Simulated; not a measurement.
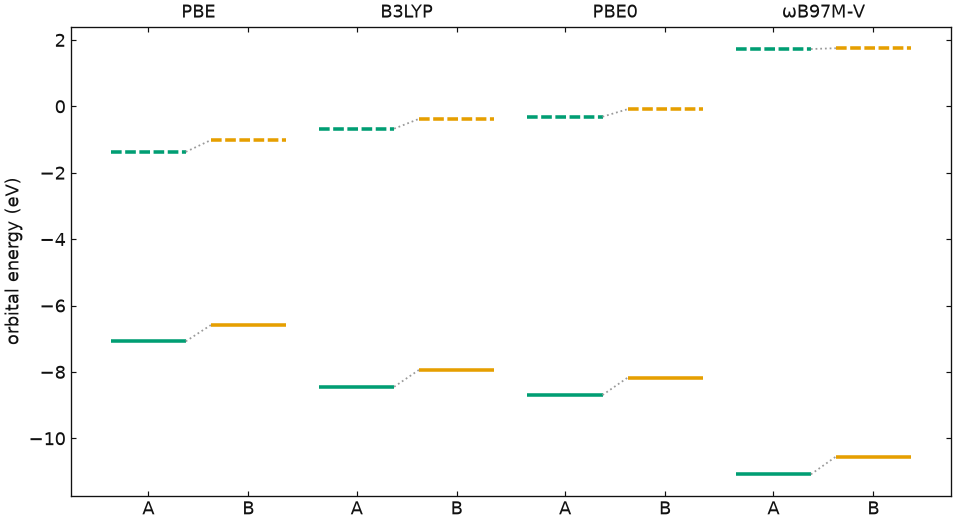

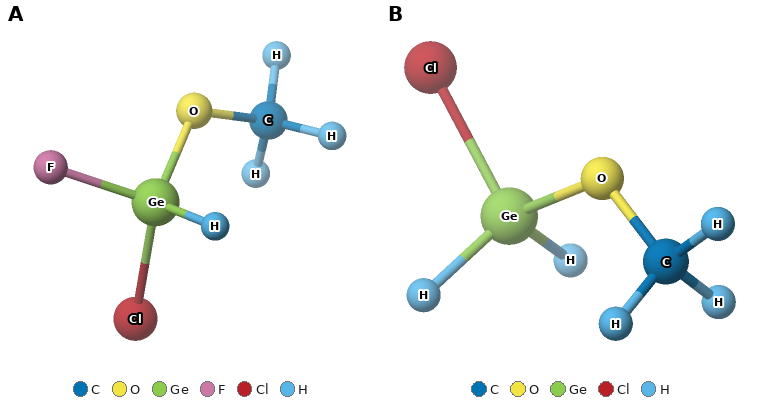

One change: A, CH₄ClFGeO (SMILES C[O][Ge@@H]([F])[Cl]), becomes B, CH₅ClGeO (SMILES C[O][GeH2][Cl]). F on Ge is replaced by H. HOMO (solid) and LUMO (dashed) computed in def2-TZVPP at PBE0-D4/def2-TZVP geometries, both minima by their frequencies, gas phase. Empty levels above zero depend strongly on the basis.

What does the change do to HOMO and LUMO?

PBE: the HOMO rises by 0.49 eV, the LUMO rises by 0.35 eV, and the separation goes from 5.71 to 5.57 eV. B3LYP: the HOMO rises by 0.51 eV, the LUMO rises by 0.30 eV, and the separation goes from 7.78 to 7.56 eV. PBE0: the HOMO rises by 0.52 eV, the LUMO rises by 0.23 eV, and the separation goes from 8.38 to 8.09 eV. ωB97M-V: the HOMO rises by 0.53 eV, the LUMO rises by 0.02 eV, and the separation goes from 12.81 to 12.30 eV.

Do the functionals agree on the effect?

They agree on the direction for both levels; the HOMO shift lies between 0.49 and 0.53 eV and the LUMO shift between 0.02 and 0.35 eV, while the separations themselves differ by up to 7.1 eV between functionals.

Known limits of this run: one conformer of each flexible molecule.
